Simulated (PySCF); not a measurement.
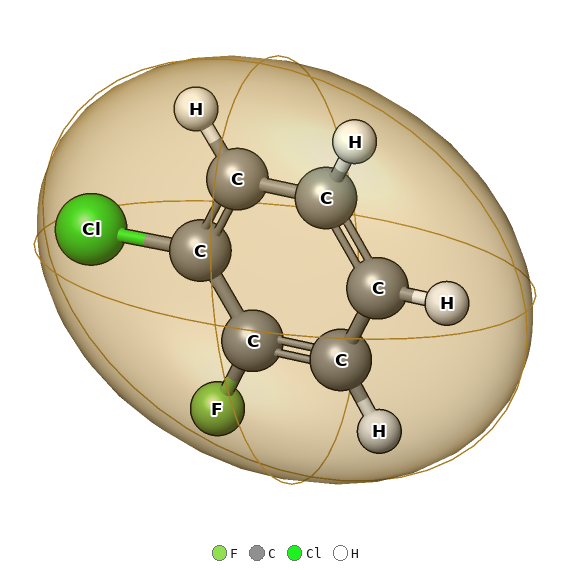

The ellipsoid shows the static dipole polarisability: its half-axes are proportional to the principal values. Computed geometry: PBE0-D3(BJ)/def2-SVP optimisation. No frequency run is at hand to confirm it as a minimum. Method: CAM-B3LYP/def2-SVPD (PySCF 2.14.0).

Question: How large and how anisotropic is the polarisability?

Answer: Principal values 49.9, 87.6, 108.8 bohr³; mean 82.1 bohr³ (12.17 Å³); anisotropy 51.7 bohr³, so the longest axis is 2.18 times the shortest.

Timing: the TDDFT CAM-B3LYP/def2-SVPD run behind this (12 atoms in its input) took 1.9 min on one thread (processor not recorded).
